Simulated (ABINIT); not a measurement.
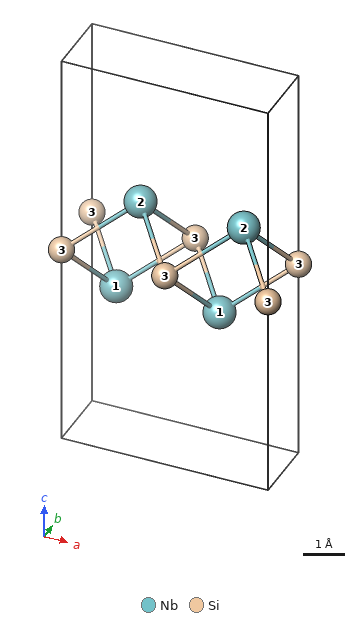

**Figure 1.** The input geometry (ball-and-stick view of the 2 × 1 repeat of the cell, with the vacuum cut short, seen slightly off an axis; atoms are numbered from 1 in the order of the input). An atom can appear more than once, as a periodic image.

Workfunction calculation, with input and output: Nb2Si

Nb2Si (3 atoms in the cell), computed with Kohn-Sham DFT of a periodic cell, PBE, JTH PAW PBE v2.0, no spin polarisation (ABINIT 10.8.3).

**Input file**
```
# Pseudopotentials
pp_dirpath "./"
pseudos "Nb.GGA_PBE-JTH.xml, Si.GGA_PBE-JTH.xml"

# Structure
acell 6.5765870644 6.5765964095 55.1047350475
rprim
     1.0000000000     0.0000000000     0.0000000000
    -0.4999992895     0.8660258140     0.0000000000
     0.0000000000     0.0000000000     1.0000000000
ntypat 2
znucl 41 14
natom 3
typat 1 1 2
xred
     0.3333300000     0.6666700000     0.2446500000
     0.6666700000     0.3333300000     0.3383400000
     0.0000000000     0.0000000000     0.2914900000
chkprim 0
chksymtnons 0
tolsym 1.0e-6

# Plane-wave basis
ecut 16.0
pawecutdg 32.0
pawxcdev 0

# k points
kptopt 1
ngkpt 9 9 1
nshiftk 1
shiftk 0.0 0.0 0.0

# Exchange and correlation
ixc 11

# Bands and occupations
nband 19
occopt 3
tsmear 0.00183747

# SCF cycle
nstep 120
tolvrs 1.0e-9

# Output
iomode 3
prtwf 0
prteig 0
prtebands 0
enunit 1
prtden 1
prtvha 1
prtvclmb 1
prtpot 1
```

Hardware: 4 threads of Arm Neoverse V1, 24 GiB of memory available, shared host.

Command:
```bash
mpirun --bind-to none -np 4 abinit run.abi > log 2>&1
```

**The program's output**
```
.Version 10.8.3 of ABINIT
 Symmetries : space group P1 (#  1); Bravais aP (primitive triclinic)
================================================================================
 Values of the parameters that define the memory need of the present run
     intxc =       0    ionmov =       0      iscf =      17    lmnmax =      18
     lnmax =       6     mgfft =     200  mpssoang =       3    mqgrid =   14033
     natom =       3  nloc_mem =       2    nspden =       1   nspinor =       1
    nsppol =       1      nsym =       1    n1xccc =       1    ntypat =       2
    occopt =       3   xclevel =       2
       mpw =        6348          nfft =      115200          nkpt =          41
Pmy_natom=         1
 PAW method is used; the additional fine FFT grid is defined by:
   mgfftf=       288    nfftf =    373248
================================================================================
================================================================================

--------------------------------------------------------------------------------
------------- Echo of variables that govern the present computation ------------
--------------------------------------------------------------------------------
 -outvars: echo values of preprocessed input variables --------
            acell      6.5765870644E+00  6.5765964095E+00  5.5104735048E+01 Bohr
              amu      9.29063800E+01  2.80855000E+01
          chkprim           0
      chksymtnons           0
             ecut      1.60000000E+01 Hartree
           enunit           1
              ixc          11
         kptrlatt        9    0    0      0    9    0      0    0    1
          kptrlen      5.91892836E+01
            natom           3
            nband          19
            ngfft          24      24     200
          ngfftdg          36      36     288
             nkpt          41
            nstep         120
             nsym           1
           ntypat           2
           occopt           3
        pawecutdg      3.20000000E+01 Hartree
         pawxcdev           0
        prtebands           0
           prteig           0
           prtpot           1
         prtvclmb           1
           prtvha           1
            prtwf           0
            rprim      1.0000000000E+00  0.0000000000E+00  0.0000000000E+00
                      -4.9999928950E-01  8.6602581400E-01  0.0000000000E+00
                       0.0000000000E+00  0.0000000000E+00  1.0000000000E+00
          spgroup           1
           tolsym      1.00000000E-06
           tolvrs      1.00000000E-09
           tsmear      1.83747000E-03 Hartree
            typat      1  1  2
           useylm           1
           xangst     -1.7400857037E-05  2.0092967118E+00  7.1340355857E+00
                       1.7401073997E+00  1.0046332862E+00  9.8660519111E+00
                       0.0000000000E+00  0.0000000000E+00  8.4998979475E+00
            xcart     -3.2882854155E-05  3.7970204909E+00  1.3481373429E+01
                       3.2883264152E+00  1.8984817680E+00  1.8644136056E+01
                       0.0000000000E+00  0.0000000000E+00  1.6062479219E+01
             xred      3.3333000000E-01  6.6667000000E-01  2.4465000000E-01
                       6.6667000000E-01  3.3333000000E-01  3.3834000000E-01
                       0.0000000000E+00  0.0000000000E+00  2.9149000000E-01
            znucl       41.00000   14.00000

================================================================================

 chkinp: Checking input parameters for consistency.

================================================================================
== DATASET  1 ==================================================================

--- !DatasetInfo
iteration_state: {dtset: 1, }
dimensions: {natom: 3, nkpt: 41, mband: 19, nsppol: 1, nspinor: 1, nspden: 1, mpw: 6348, }
cutoff_energies: {ecut:  16.0, pawecutdg:  32.0, }
electrons: {nelect:   3.00000000E+01, charge:   0.00000000E+00, occopt:   3.00000000E+00, tsmear:   1.83747000E-03, }
meta: {optdriver: 0, ionmov: 0, optcell: 0, iscf: 17, paral_kgb: 0, }
...

 Exchange-correlation functional for the present dataset will be:
  GGA: Perdew-Burke-Ernzerhof functional - ixc=11
  J.P.Perdew, K.Burke, M.Ernzerhof, PRL 77, 3865 (1996)

 Real(R)+Recip(G) space primitive vectors, cartesian coordinates (Bohr,Bohr^-1):
 R(1)=  6.5765871  0.0000000  0.0000000  G(1)=  0.1520546  0.0877886  0.0000000
 R(2)= -3.2882935  5.6955023  0.0000000  G(2)=  0.0000000  0.1755771  0.0000000
 R(3)=  0.0000000  0.0000000 55.1047350  G(3)=  0.0000000  0.0000000  0.0181473
 Unit cell volume ucvol=  2.0640562E+03 bohr^3
 Angles (23,13,12)=  9.00000000E+01  9.00000000E+01  1.19999953E+02 degrees

 Coarse grid specifications (used for wave-functions):

 getcut: wavevector=  0.0000  0.0000  0.0000  ngfft=  24  24 200
         ecut(hartree)=     16.000   => boxcut(ratio)=   2.01565

 Fine grid specifications (used for densities):

 getcut: wavevector=  0.0000  0.0000  0.0000  ngfft=  36  36 288
         ecut(hartree)=     32.000   => boxcut(ratio)=   2.05241

--- Pseudopotential description ------------------------------------------------
- pspini: atom type   1  psp file is ./Nb.GGA_PBE-JTH.xml
 Pseudopotential format is: paw10
 basis_size (lnmax)=  6 (lmn_size= 18), orbitals=   0   0   1   1   2   2
 Spheres core radius: rc_sph= 2.22094190
 Shapefunction is BESSEL type: shapef(r,l)=aa(1,l)*jl(q(1,l)*r)+aa(2,l)*jl(q(2,l)*r)
 Radius for shape functions =  1.90969629
 Compensation charge density is not taken into account in XC energy/potential

- pspini: atom type   2  psp file is ./Si.GGA_PBE-JTH.xml
 Pseudopotential format is: paw10
 basis_size (lnmax)=  4 (lmn_size=  8), orbitals=   0   0   1   1
 Spheres core radius: rc_sph= 1.90944987
 Shapefunction is BESSEL type: shapef(r,l)=aa(1,l)*jl(q(1,l)*r)+aa(2,l)*jl(q(2,l)*r)
 Radius for shape functions =  1.60149249
 Compensation charge density is not taken into account in XC energy/potential

   1.08154463E+03                                ecore*ucvol(ha*bohr**3)
--------------------------------------------------------------------------------

================================================================================

--- !BeginCycle
iteration_state: {dtset: 1, }
solver: {iscf: 17, nstep: 120, nline: 4, wfoptalg: 10, }
tolerances: {tolvrs: 1.00E-09, }
...

     iter   Etot(hartree)      deltaE(h)  residm     nres2
 ETOT  1  -118.88738549570    -1.189E+02 1.878E-01 1.750E+01
 ETOT  2  -118.95810954915    -7.072E-02 1.322E-02 3.341E+00
 ETOT  3  -118.95122085838     6.889E-03 1.084E-03 1.111E+00
 ETOT  4  -118.95417576258    -2.955E-03 4.155E-03 2.586E+00
 ETOT  5  -118.94396821085     1.021E-02 9.262E-04 5.515E-02
 ETOT  6  -118.94324113993     7.271E-04 3.461E-02 2.517E-02
 ETOT  7  -118.94285073504     3.904E-04 2.042E-02 1.327E-02
 ETOT  8  -118.94247700895     3.737E-04 7.374E-04 7.232E-03
 ETOT  9  -118.94226007561     2.169E-04 3.494E-04 4.692E-03
 ETOT 10  -118.94208954352     1.705E-04 4.468E-04 3.113E-03
 ETOT 11  -118.94198488037     1.047E-04 4.082E-04 2.096E-03
 ETOT 12  -118.94194224935     4.263E-05 3.010E-04 1.506E-03
 ETOT 13  -118.94187731316     6.494E-05 4.004E-04 9.242E-04
 ETOT 14  -118.94185435410     2.296E-05 2.456E-04 7.703E-04
 ETOT 15  -118.94179438430     5.997E-05 2.834E-04 5.400E-04
 ETOT 16  -118.94175546311     3.892E-05 1.511E-04 4.214E-04
 ETOT 17  -118.94172772003     2.774E-05 1.608E-04 3.405E-04
 ETOT 18  -118.94168499532     4.272E-05 7.795E-05 2.721E-04
 ETOT 19  -118.94166005797     2.494E-05 8.024E-05 2.293E-04
 ETOT 20  -118.94164023226     1.983E-05 3.717E-05 2.115E-04
 ETOT 21  -118.94159575973     4.447E-05 3.743E-05 1.536E-04
 ETOT 22  -118.94158619911     9.561E-06 1.710E-05 1.450E-04
 ETOT 23  -118.94156442989     2.177E-05 2.100E-05 1.309E-04
 ETOT 24  -118.94153829910     2.613E-05 7.726E-06 1.074E-04
 ETOT 25  -118.94151753366     2.077E-05 1.660E-05 9.294E-05
 ETOT 26  -118.94150505530     1.248E-05 5.047E-06 8.498E-05
 ETOT 27  -118.94149326939     1.179E-05 1.279E-05 7.558E-05
 ETOT 28  -118.94148511378     8.156E-06 3.829E-06 6.552E-05
 ETOT 29  -118.94148109025     4.024E-06 9.662E-06 6.160E-05
 ETOT 30  -118.94147543109     5.659E-06 2.892E-06 5.658E-05
 ETOT 31  -118.94146587651     9.555E-06 7.205E-06 4.743E-05
 ETOT 32  -118.94146217193     3.705E-06 2.196E-06 4.321E-05
 ETOT 33  -118.94144860434     1.357E-05 5.252E-06 2.928E-05
 ETOT 34  -118.94144572105     2.883E-06 1.689E-06 2.494E-05
 ETOT 35  -118.94144317560     2.545E-06 3.916E-06 2.360E-05
 ETOT 36  -118.94143883433     4.341E-06 1.272E-06 8.630E-06
 ETOT 37  -118.94143964815    -8.138E-07 2.933E-06 6.459E-06
 ETOT 38  -118.94144069366    -1.046E-06 9.510E-07 4.626E-06
 ETOT 39  -118.94144350767    -2.814E-06 2.243E-06 2.658E-06
 ETOT 40  -118.94144663883    -3.131E-06 7.187E-07 1.576E-06
 ETOT 41  -118.94145075820    -4.119E-06 1.700E-06 6.582E-07
 ETOT 42  -118.94145118099    -4.228E-07 5.456E-07 5.220E-07
 ETOT 43  -118.94145196626    -7.853E-07 1.273E-06 3.720E-07
 ETOT 44  -118.94145394182    -1.976E-06 4.094E-07 1.820E-07
 ETOT 45  -118.94145518569    -1.244E-06 9.349E-07 5.289E-08
 ETOT 46  -118.94145544320    -2.575E-07 3.063E-07 2.279E-08
 ETOT 47  -118.94145545174    -8.542E-09 6.930E-07 1.930E-08
 ETOT 48  -118.94145554632    -9.458E-08 2.297E-07 8.360E-09
 ETOT 49  -118.94145560715    -6.083E-08 5.142E-07 1.959E-09
 ETOT 50  -118.94145562265    -1.550E-08 1.720E-07 3.988E-10

 At SCF step   50       nres2   =  3.99E-10 < tolvrs=  1.00E-09 =>converged.

 Cartesian components of stress tensor (hartree/bohr^3)
  sigma(1 1)=  3.02458655E-06  sigma(3 2)= -5.22708435E-09
  sigma(2 2)=  3.03234554E-06  sigma(3 1)=  7.72283884E-09
  sigma(3 3)=  2.83384243E-06  sigma(2 1)=  5.14148634E-09

--- !ResultsGS
iteration_state: {dtset: 1, }
comment   : Summary of ground state results
lattice_vectors:
- [  6.5765871,   0.0000000,   0.0000000, ]
- [ -3.2882935,   5.6955023,   0.0000000, ]
- [  0.0000000,   0.0000000,  55.1047350, ]
lattice_lengths: [   6.57659,    6.57660,   55.10474, ]
lattice_angles: [ 90.000,  90.000, 120.000, ] # degrees, (23, 13, 12)
lattice_volume:   2.0640562E+03
convergence: {deltae: -1.550E-08, res2:  3.988E-10, residm:  1.720E-07, diffor: null, }
etotal    :  -1.18941456E+02
entropy   :   0.00000000E+00
fermie    :  -3.93740536E-02
cartesian_stress_tensor: # hartree/bohr^3
- [  3.02458655E-06,   5.14148634E-09,   7.72283884E-09, ]
- [  5.14148634E-09,   3.03234554E-06,  -5.22708435E-09, ]
- [  7.72283884E-09,  -5.22708435E-09,   2.83384243E-06, ]
pressure_GPa:  -8.7192E-02
xred      :
- [  3.3333E-01,   6.6667E-01,   2.4465E-01, Nb]
- [  6.6667E-01,   3.3333E-01,   3.3834E-01, Nb]
- [  0.0000E+00,   0.0000E+00,   2.9149E-01, Si]
cartesian_forces: # hartree/bohr
- [  3.09638681E-06,  -2.09537542E-06,   4.16748563E-05, ]
- [ -3.09515981E-06,   2.09440773E-06,  -9.23729091E-05, ]
- [ -1.22700081E-09,   9.67697460E-10,   5.06980527E-05, ]
force_length_stats: {min:   4.18422258E-05, max:   9.24484769E-05, mean:   6.16629185E-05, }
...

 Integrated electronic density in atomic spheres:
 ------------------------------------------------
 Atom  Sphere_radius  Integrated_density
    1        2.22094         10.13937440
    2        2.22094         10.14280101
    3        1.90945          1.75845968

================================================================================

 ----iterations are completed or convergence reached----

 Mean square residual over all n,k,spin=   86.660E-11; max=  17.204E-08
 reduced coordinates (array xred) for    3 atoms
       0.333330000000      0.666670000000      0.244650000000
       0.666670000000      0.333330000000      0.338340000000
       0.000000000000      0.000000000000      0.291490000000
 rms dE/dt=  2.0914E-03; max dE/dt=  4.7361E-03; dE/dt below (all hartree)
    1      -0.000020368355      0.000022120257     -0.002650575500
    2       0.000020350891     -0.000022102285      0.004736091095
    3       0.000000003372     -0.000000005333     -0.003147796347

 cartesian coordinates (angstrom) at end:
    1     -0.00001740085704     2.00929671176981     7.13403558565648
    2      1.74010739974094     1.00463328623491     9.86605191110163
    3      0.00000000000000     0.00000000000000     8.49989794752915

 cartesian forces (hartree/bohr) at end:
    1      0.00000309638681    -0.00000209537542     0.00004167485633
    2     -0.00000309515981     0.00000209440773    -0.00009237290905
    3     -0.00000000122700     0.00000000096770     0.00005069805273
 frms,max,avg= 3.7812087E-05 9.2372909E-05   7.142E-10 -3.274E-10  6.426E-06 h/b

 cartesian forces (eV/Angstrom) at end:
    1      0.00015922261172    -0.00010774853653     0.00214300727557
    2     -0.00015915951680     0.00010769877552    -0.00475000596552
    3     -0.00000006309492     0.00000004976100     0.00260699868995
 frms,max,avg= 1.9443757E-03 4.7500060E-03   3.673E-08 -1.683E-08  3.304E-04 e/A
 length scales=  6.576587064400  6.576596409500 55.104735047500 bohr
              =  3.480179997639  3.480184942853 29.160169980202 angstroms
 Fermi (or HOMO) energy (eV) =  -1.07142   Average Vxc (eV)=  -2.80920
 Eigenvalues (   eV  ) for nkpt=  41  k points:
 kpt#   1, nband= 19, wtk=  0.01235, kpt=  0.0000  0.0000  0.0000 (reduced coord)
 -56.13076  -56.10808  -32.49269  -32.27984  -32.03673  -32.03672  -32.00598  -32.00597
 -10.26233   -5.84546   -3.08500   -3.08498   -2.22047   -1.47625   -1.47623   -1.29677
  -1.14452   -0.80562   -0.80557
 prteigrs : prtvol=0 or 1, do not print more k-points.

--- !EnergyTerms
iteration_state     : {dtset: 1, }
comment             : Components of total free energy in Hartree
kinetic             :  2.77065193398020E+01
hartree             :  5.03079131765065E+02
xc                  : -1.55042039993799E+01
Ewald energy        :  4.01591565630896E+02
psp_core            :  5.23989912524856E-01
local_psp           : -1.06738372082167E+03
PAW spherical_terms :  3.10462721484816E+01
internal            : -1.18940446024282E+02
'-kT*entropy'       : -1.00044984252185E-03
total_energy        : -1.18941446474124E+02
total_energy_eV     : -3.23656164066307E+03
...

--- !EnergyTermsDC
iteration_state     : {dtset: 1, }
comment             : '"Double-counting" decomposition of free energy'
band_energy         : -2.44724532510831E+01
Ewald energy        :  4.01591565630896E+02
psp_core            :  5.23989912524856E-01
xc_dc               : -5.01453917785748E+02
PAW spherical_terms :  4.87036032060622E+00
internal            : -1.18940455172804E+02
'-kT*entropy'       : -1.00044984252185E-03
total_energy_dc     : -1.18941455622647E+02
total_energy_dc_eV  : -3.23656188960704E+03
...

--- !EnergyTermsWithPAWCore
iteration_state     : {dtset: 1, }
comment             : 'Components of total free energy, including PAW core contributions'
Total energy        : -7.92989980804043E+03
Total energy DC     : -7.92989981718895E+03
Total energy (eV)   : -2.15783566568519E+05
Total energy DC (eV): -2.15783566817463E+05
...

 Cartesian components of stress tensor (hartree/bohr^3)
  sigma(1 1)=  3.02458655E-06  sigma(3 2)= -5.22708435E-09
  sigma(2 2)=  3.03234554E-06  sigma(3 1)=  7.72283884E-09
  sigma(3 3)=  2.83384243E-06  sigma(2 1)=  5.14148634E-09

-Cartesian components of stress tensor (GPa)         [Pressure= -8.7192E-02 GPa]
- sigma(1 1)=  8.89864085E-02  sigma(3 2)= -1.53786131E-04
- sigma(2 2)=  8.92146859E-02  sigma(3 1)=  2.27213763E-04
- sigma(3 3)=  8.33745227E-02  sigma(2 1)=  1.51267750E-04

== END DATASET(S) ==============================================================
================================================================================

 -outvars: echo values of variables after computation  --------
            acell      6.5765870644E+00  6.5765964095E+00  5.5104735048E+01 Bohr
           etotal     -1.1894145562E+02
            fcart      3.0963868127E-06 -2.0953754242E-06  4.1674856327E-05
                      -3.0951598119E-06  2.0944077268E-06 -9.2372909053E-05
                      -1.2270008071E-09  9.6769745990E-10  5.0698052726E-05
            rprim      1.0000000000E+00  0.0000000000E+00  0.0000000000E+00
                      -4.9999928950E-01  8.6602581400E-01  0.0000000000E+00
                       0.0000000000E+00  0.0000000000E+00  1.0000000000E+00
           strten      3.0245865498E-06  3.0323455391E-06  2.8338424257E-06
                      -5.2270843474E-09  7.7228388424E-09  5.1414863354E-09
           xangst     -1.7400857037E-05  2.0092967118E+00  7.1340355857E+00
                       1.7401073997E+00  1.0046332862E+00  9.8660519111E+00
                       0.0000000000E+00  0.0000000000E+00  8.4998979475E+00
             xred      3.3333000000E-01  6.6667000000E-01  2.4465000000E-01
                       6.6667000000E-01  3.3333000000E-01  3.3834000000E-01
                       0.0000000000E+00  0.0000000000E+00  2.9149000000E-01
 Calculation completed.
```

**Summary**

- outcome: converged
- electrons treated: 30
- free energy: −3236.5619 eV
- work function: 3.86 eV
- Fermi energy: −1.071 eV
- gap on the k-point mesh: none (metallic)
- largest force (length of the vector): 0.005 eV/Å
- wall time: 3.3 min (CPU time 13 min)
- peak memory: 0.84 GiB
